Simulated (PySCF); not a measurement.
**Run report: GeH₂Br₂, geometry relaxation**

- system: GeH₂Br₂ (13769-36-3), SMILES [Br][GeH2][Br]
- method: PBE0-D3(BJ)/ma-def2-SVP geometry optimisation, gas phase (PySCF 2.14.0)

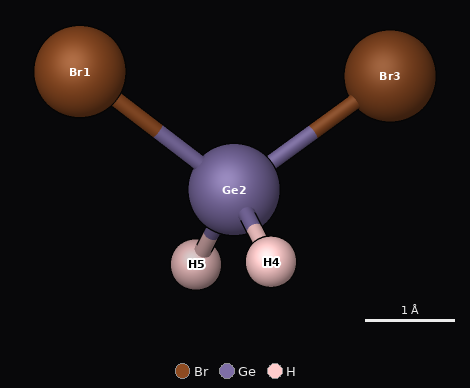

Figure 1. The starting structure (ball-and-stick view, seen at a tilt; atoms are numbered from 1 in the order of the input). Sticks mark near contacts. Bond lengths as drawn: Br–Ge 2.28 Å and Ge–H 1.51 Å.

Input file
```
{"job": {"xc": "PBE0", "basis": "ma-def2-SVP", "d3": "d3bj", "grid": 1, "kind": "geom"}, "charge": 0, "multiplicity": 1}
Br    -1.837507     1.157253    -0.070233
Ge    -0.000471    -0.189430     0.005550
Br     1.889812     1.079782    -0.082801
H     -0.010795    -0.944205     1.317584
H     -0.023795    -1.097695    -1.204470
```

The first line tells a small driver script what to run in PySCF; the rest is the geometry in Å.

Launch command:
```bash
OMP_NUM_THREADS=1 python <driver script> task.json out
```

What the program printed
```
step   0  E = -7224.86272726  max force = 0.006615
step   1  E = -7224.86329844  max force = 0.002847
step   2  E = -7224.86336952  max force = 0.002846
step   3  E = -7224.86341054  max force = 0.002108
step   4  E = -7224.86343182  max force = 0.001284
step   5  E = -7224.86343939  max force = 0.000849
step   6  E = -7224.86343473  max force = 0.000590
step   7  E = -7224.86343482  max force = 0.000626
optimisation converged
```

Trajectory as extended XYZ (Å, eV, eV/Å), 8 frames, from step=0 to step=7
```
5
Properties=species:S:1:pos:R:3:forces:R:3 step=0 energy=-196598.52861
Br   -1.8375    1.1572   -0.0702   -0.3031   0.2550  -0.0242
Ge   -0.0005   -0.1894    0.0056   -0.0148  -0.2194   0.0405
Br    1.8898    1.0798   -0.0828    0.3304   0.2292  -0.0514
H    -0.0108   -0.9442    1.3176   -0.0054  -0.1075   0.3402
H    -0.0238   -1.0977   -1.2045   -0.0071  -0.1573  -0.3051
5
Properties=species:S:1:pos:R:3:forces:R:3 step=1 energy=-196598.54416
Br   -1.8297    1.2118   -0.0894    0.1128  -0.0546   0.0164
Ge   -0.0055   -0.2061    0.0204    0.0021  -0.0306   0.0128
Br    1.9303    1.0441   -0.1817   -0.1257  -0.1010  -0.0250
H    -0.0073   -0.8857    1.4035    0.0108   0.0956  -0.1464
H    -0.0719   -1.1594   -1.1867    0.0000   0.0905   0.1422
5
Properties=species:S:1:pos:R:3:forces:R:3 step=2 energy=-196598.54609
Br   -1.7751    1.2879   -0.0632    0.1440  -0.0843   0.0297
Ge   -0.0141   -0.2101    0.0347    0.0066   0.0840  -0.0536
Br    1.9539    0.9433   -0.3433   -0.1464  -0.0681   0.0628
H     0.0269   -0.8013    1.4526    0.0120   0.0376  -0.1184
H    -0.1752   -1.2149   -1.1146   -0.0163   0.0307   0.0795
5
Properties=species:S:1:pos:R:3:forces:R:3 step=3 energy=-196598.54721
Br   -1.7706    1.2885   -0.0617    0.1084  -0.0604   0.0256
Ge   -0.0143   -0.2105    0.0329    0.0045   0.0749  -0.0455
Br    1.9505    0.9436   -0.3406   -0.1061  -0.0521   0.0464
H     0.0280   -0.8002    1.4490    0.0097   0.0192  -0.0820
H    -0.1773   -1.2163   -1.1133   -0.0165   0.0184   0.0556
5
Properties=species:S:1:pos:R:3:forces:R:3 step=4 energy=-196598.54779
Br   -1.7668    1.2871   -0.0641    0.0660  -0.0299   0.0280
Ge   -0.0139   -0.2104    0.0329    0.0010   0.0539  -0.0521
Br    1.9466    0.9453   -0.3386   -0.0633  -0.0358   0.0345
H     0.0297   -0.8001    1.4466    0.0081   0.0069  -0.0454
H    -0.1793   -1.2169   -1.1105   -0.0119   0.0049   0.0351
5
Properties=species:S:1:pos:R:3:forces:R:3 step=5 energy=-196598.54799
Br   -1.7636    1.2865   -0.0658    0.0287  -0.0016   0.0282
Ge   -0.0136   -0.2095    0.0318   -0.0037   0.0219  -0.0437
Br    1.9436    0.9467   -0.3357   -0.0229  -0.0185   0.0183
H     0.0321   -0.8001    1.4434    0.0042  -0.0003  -0.0169
H    -0.1822   -1.2186   -1.1075   -0.0063  -0.0015   0.0141
5
Properties=species:S:1:pos:R:3:forces:R:3 step=6 energy=-196598.54786
Br   -1.7614    1.2867   -0.0679    0.0056   0.0145   0.0284
Ge   -0.0134   -0.2085    0.0305   -0.0072  -0.0059  -0.0303
Br    1.9415    0.9485   -0.3335    0.0020  -0.0093   0.0045
H     0.0347   -0.7999    1.4410   -0.0002  -0.0002  -0.0015
H    -0.1852   -1.2219   -1.1039   -0.0003   0.0009  -0.0011
5
Properties=species:S:1:pos:R:3:forces:R:3 step=7 energy=-196598.54787
Br   -1.7614    1.2867   -0.0678    0.0057   0.0146   0.0286
Ge   -0.0134   -0.2085    0.0306   -0.0071  -0.0046  -0.0322
Br    1.9416    0.9485   -0.3335    0.0017  -0.0094   0.0048
H     0.0347   -0.7999    1.4410   -0.0001  -0.0010  -0.0002
H    -0.1852   -1.2217   -1.1040   -0.0002   0.0004  -0.0009
```

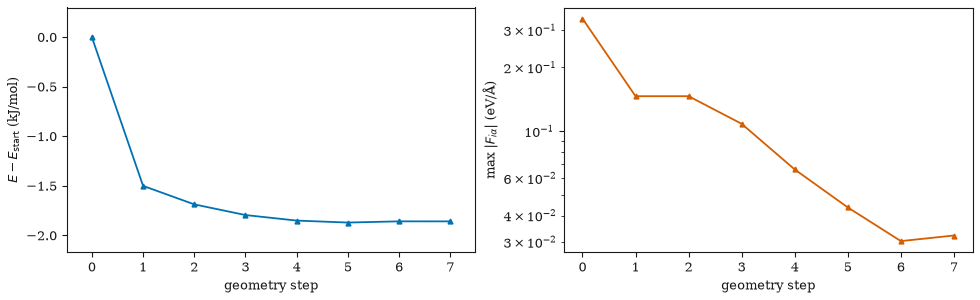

Figure 2. Progress of the relaxation, step by step (steps are counted from 0).

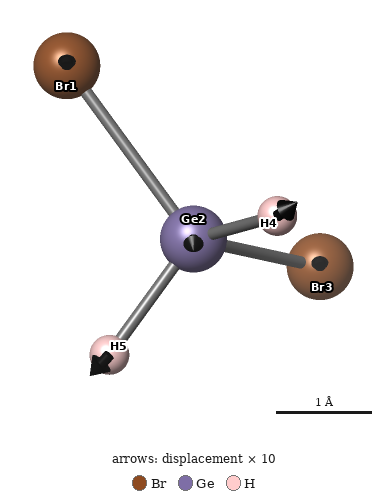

Figure 3. The starting structure with the displacements as black arrows, magnified 10 times (ball-and-stick view, seen at a tilt). The two geometries are laid on each other by the best rigid fit. The atom that moves furthest after the best rigid fit is H5 (0.032 Å). Largest moves by element: H 0.032 Å, Ge 0.022 Å, Br 0.018 Å. Distances before and after: Br1–Ge2 2.279 → 2.302 Å, Ge2–H4 1.514 → 1.530 Å. Among the angles that change: H4–Ge2–H5 113.2° → 115.5°. The energy falls by 1.86 kJ/mol in 7 geometry steps. The largest force component goes from 0.34 to 0.032 eV/Å. (Atoms are counted from 1 in the order of the input.)

Key numbers

| quantity | value |
| --- | --- |
| outcome | converged |
| total energy | −7224.863435 hartree |
| dipole moment | 1.96 D |
| point group | C2v |
| hardware | 1 CPU thread, shared host |
| wall time | 61 s |
| peak memory | 0.49 GiB |

Hardware used: one thread of Intel Xeon Platinum 8259CL. The machine was shared with other jobs.
